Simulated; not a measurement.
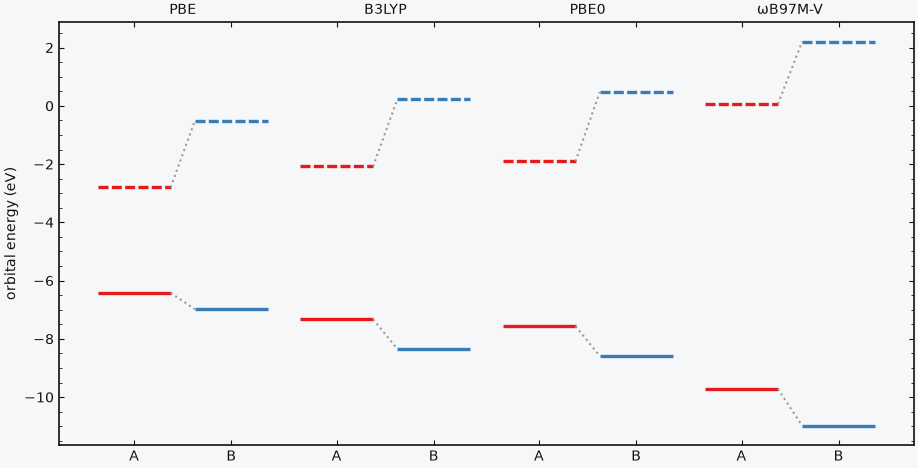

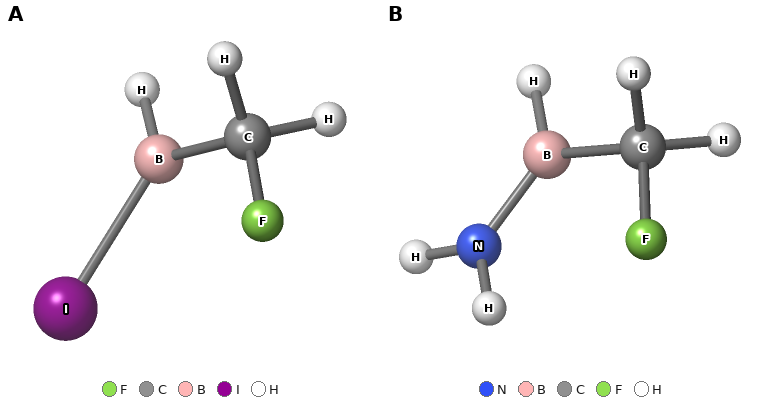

One change: A, CH₃BFI (SMILES FCBI), becomes B, CH₅BFN (SMILES NBCF). I on B is replaced by NH₂. HOMO (solid) and LUMO (dashed) computed in def2-TZVPP at PBE0-D4/def2-TZVP geometries, both minima by their frequencies, gas phase. Empty levels above zero depend strongly on the basis.

> What does the change do to HOMO and LUMO?

PBE: the HOMO falls by 0.56 eV, the LUMO rises by 2.29 eV, and the separation goes from 3.63 to 6.48 eV. B3LYP: the HOMO falls by 1.02 eV, the LUMO rises by 2.31 eV, and the separation goes from 5.25 to 8.58 eV. PBE0: the HOMO falls by 1.02 eV, the LUMO rises by 2.38 eV, and the separation goes from 5.66 to 9.07 eV. ωB97M-V: the HOMO falls by 1.27 eV, the LUMO rises by 2.14 eV, and the separation goes from 9.78 to 13.20 eV.

> Do the functionals agree on the effect?

They agree on the direction for both levels; the HOMO shift lies between −1.27 and −0.56 eV and the LUMO shift between 2.14 and 2.38 eV, while the separations themselves differ by up to 6.7 eV between functionals.

Note: core potentials past krypton; spin-orbit coupling is left out, and with I it can shift these values; one conformer of each flexible molecule.
